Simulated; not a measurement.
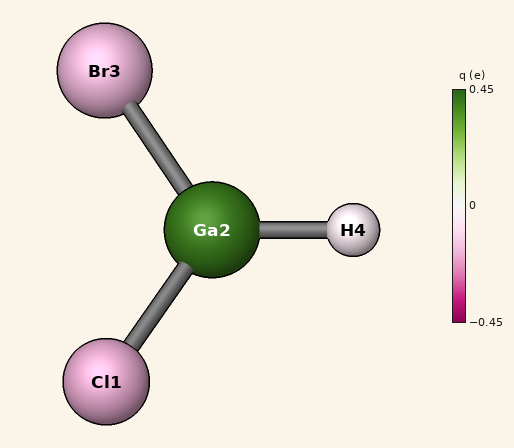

Atoms are coloured by their Mulliken charges. The computed structure is the end point of a PBE-D4/def2-SVP optimisation. No frequency run is at hand to confirm it as a minimum. Properties computed with RKS PBE-D4/def2-SVP.

List the Mulliken charges.

```tsv
atom	value (e)
Cl1	−0.19
Ga2	0.40
Br3	−0.17
H4	−0.04
```

Mulliken values depend strongly on the basis set and can even reverse the polarity of a bond.

Time and hardware: the run behind this (4 atoms in its input) needed 3.5 s on 4 threads (processor not recorded). The program was a development build.
